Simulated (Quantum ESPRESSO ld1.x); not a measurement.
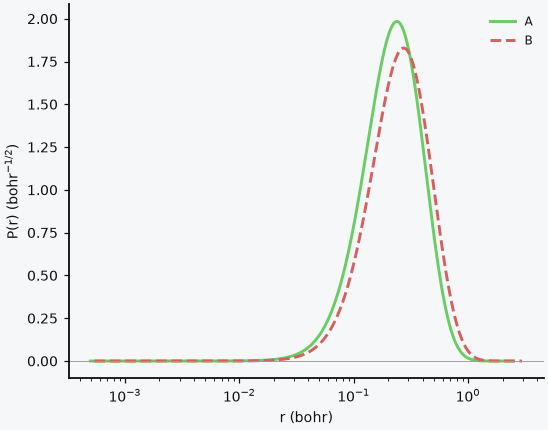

Two nuclei with the same 61 electrons, [Kr] 4d10 4f14 5s1, were computed: Md⁴⁰⁺; Np³²⁺. The calculation used Quantum ESPRESSO ld1.x 7.5 at this level: Dirac Kohn-Sham, PBE, spin-unpolarised, spherical densities, point nucleus.

The plot shows P(r) = r R(r) of the 4f5/2 orbital in both runs (large components where relativistic).

**Which curve belongs to which run?**

A is Md⁴⁰⁺ (⟨r⟩ = 0.284 bohr, eigenvalue −1922 eV); B is Np³²⁺ (⟨r⟩ = 0.330 bohr, eigenvalue −1296 eV). The larger nuclear charge pulls the orbital in.

Run times: two timed runs behind this took 0.82 s of wall time each, on one thread (processor not recorded).
